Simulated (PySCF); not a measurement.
# NMR shielding calculation, with input and output: C4H8O4S

System: C4H8O4S.
Method: GIAO PBE0/pcSseg-1 NMR shielding, non-relativistic, gas phase (PySCF 2.14.0).

The geometry comes from this level: GFN2-xTB, NEB image 2 of 0 to 8. It belongs to a series of runs on one base structure; here: NEB image 2 of 0 to 8. Figures and captions count atoms from 1; the log counts them from 0 in places.

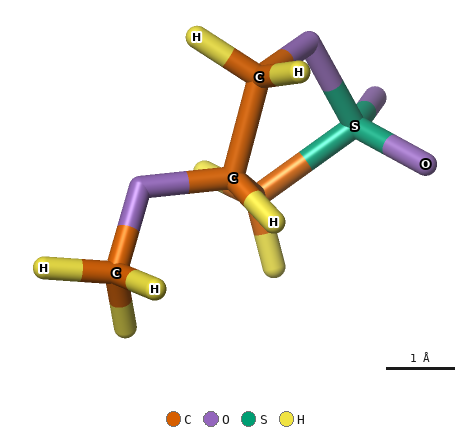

Fig. 1: The structure (stick view, seen at a tilt). Bond lengths as drawn: C–C 1.52 to 1.56 Å, C–H 1.08 to 1.10 Å, C–O 1.41 Å, C–S 1.81 Å and O–S 1.42 to 1.61 Å.

Input file
```
{"job": {"kind": "nmr", "xc": "PBE0", "basis": "pcSseg-1", "pop": false}, "charge": 0, "multiplicity": 1}
C     -2.481700    -0.567400    -0.240100
O     -1.418000     0.276400    -0.619200
C     -0.241100     0.125100     0.136100
C      0.454000     1.514500     0.209000
O      1.826200     1.397200    -0.070300
S      2.285600    -0.118500     0.234200
O      2.275400    -0.352300     1.643200
O      3.471000    -0.395300    -0.499000
C      0.780000    -0.833900    -0.466000
H     -3.325300    -0.283500    -0.864200
H     -2.741200    -0.416300     0.814100
H     -2.247000    -1.624400    -0.403200
H     -0.483700    -0.215800     1.152800
H      0.314900     1.953700     1.201300
H      0.012200     2.165800    -0.551600
H      0.676400    -1.861100    -0.139700
H      0.835600    -0.752200    -1.547200
```

The first line tells a small driver script what to run in PySCF; the rest is the geometry in Å.

Launched with:
```bash
OMP_NUM_THREADS=1 python <driver script> task.json out
```

Log
```
coarse grid: 15272 points
cycle   1  E = -855.1451515298  dE =  2.292e+00  |g| = 1.279e+00  |ddm| = 3.960e+00
cycle   2  E = -854.5472616468  dE =  5.979e-01  |g| = 2.238e+00  |ddm| = 2.609e+00
cycle   3  E = -855.4231550743  dE = -8.759e-01  |g| = 2.167e-01  |ddm| = 1.831e+00
cycle   4  E = -855.4309543178  dE = -7.799e-03  |g| = 1.056e-01  |ddm| = 2.407e-01
cycle   5  E = -855.4327848969  dE = -1.831e-03  |g| = 2.751e-02  |ddm| = 7.785e-02
cycle   6  E = -855.4329354188  dE = -1.505e-04  |g| = 6.201e-03  |ddm| = 2.560e-02
cycle   7  E = -855.4329431394  dE = -7.721e-06  |g| = 1.417e-03  |ddm| = 6.136e-03
final grid: 144392 points
cycle   8  E = -855.5314829406  dE = -3.079e-05  |g| = 1.590e-02  |ddm| = 3.223e-02
cycle   9  E = -855.5314293893  dE =  5.355e-05  |g| = 2.320e-02  |ddm| = 2.730e-02
cycle  10  E = -855.5315293745  dE = -9.999e-05  |g| = 2.203e-03  |ddm| = 1.718e-02
cycle  11  E = -855.5315303120  dE = -9.375e-07  |g| = 3.294e-04  |ddm| = 1.968e-03
cycle  12  E = -855.5315303252  dE = -1.320e-08  |g| = 2.054e-04  |ddm| = 3.612e-04
cycle  13  E = -855.5315303325  dE = -7.333e-09  |g| = 3.645e-05  |ddm| = 1.626e-04
cycle  14  E = -855.5315303327  dE = -2.296e-10  |g| = 1.431e-05  |ddm| = 3.649e-05
```

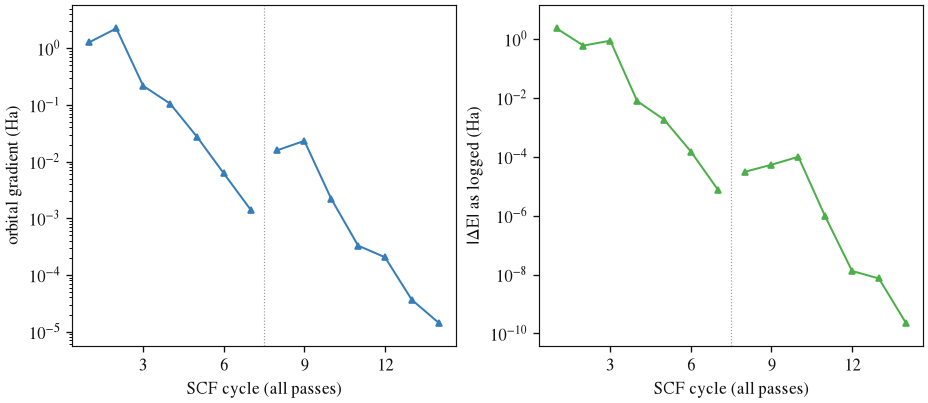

Fig. 2: Convergence of the self-consistent field: orbital gradient and size of the energy change against the SCF cycle. The dotted line marks the change from a coarse to the final integration grid. The first 7 cycles use a coarse grid, the final grid takes over at cycle 8, and the field converges after 14 cycles in all.

```
converged SCF energy = -855.5315303327

GIAO shielding tensors (ppm)
atom      isotropic    diamagn.    paramagn.     s11        s22        s33       span
  0 C      124.661     244.931    -120.270     89.083    101.422    183.477     94.394
  1 O      295.807     397.280    -101.473    258.158    279.523    349.738     91.579
  2 C      105.052     250.209    -145.157     74.990     87.835    152.331     77.341
  3 C      116.201     247.197    -130.996     88.374    103.091    157.139     68.765
  4 O      146.006     402.304    -256.299     24.322    112.145    301.550    277.228
  5 S      163.989    1051.150    -887.161     44.886    137.518    309.564    264.678
  6 O       94.911     402.055    -307.143     65.116     93.275    126.343     61.227
  7 O       96.363     394.699    -298.336     66.779     77.446    144.865     78.086
  8 C      133.520     256.628    -123.108    106.523    124.387    169.650     63.127
  9 H       27.796      28.389      -0.593     23.795     25.166     34.428     10.634
 10 H       28.334      29.678      -1.344     24.495     26.065     34.442      9.948
 11 H       28.259      30.144      -1.885     24.177     26.030     34.570     10.393
 12 H       27.489      34.795      -7.306     24.780     28.385     29.301      4.521
 13 H       27.117      30.460      -3.343     23.072     26.399     31.879      8.807
 14 H       27.629      30.646      -3.017     23.203     27.641     32.044      8.840
 15 H       28.478      31.969      -3.491     25.621     27.832     31.980      6.359
 16 H       29.173      32.202      -3.029     25.258     28.298     33.964      8.706
```

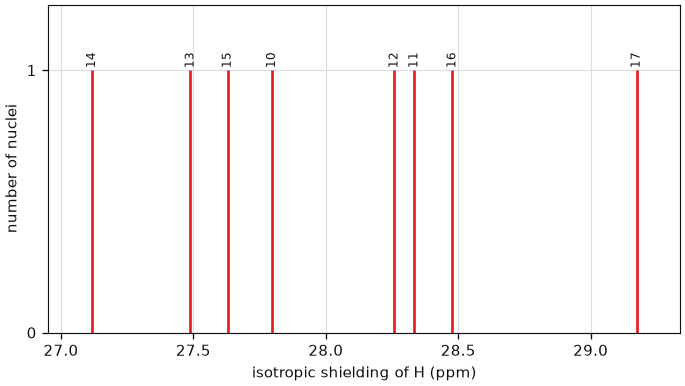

Fig. 3: Isotropic shieldings of the hydrogen nuclei in this fixed geometry, labelled by atom number; shielding grows to the right, so chemical shift grows to the left. The least shielded is H14 (27.1 ppm), the most shielded H17 (29.2 ppm).

Results in brief

| quantity | value |
| --- | --- |
| outcome | converged |
| total energy | −855.531530 hartree |
| HOMO | −8.16 eV |
| LUMO | 0.83 eV |
| dipole moment | 5.57 D |
| isotropic shielding, C | 105.1 to 133.5 ppm |
| isotropic shielding, O | 94.9 to 295.8 ppm |
| isotropic shielding, S | 164.0 ppm |
| isotropic shielding, H | 27.1 to 29.2 ppm |
| hardware | 1 CPU thread, shared host |
| wall time | 81 s |
| peak memory | 0.92 GiB |

Hardware: one thread of Intel Xeon at 2.5 GHz. The machine was shared with other jobs.
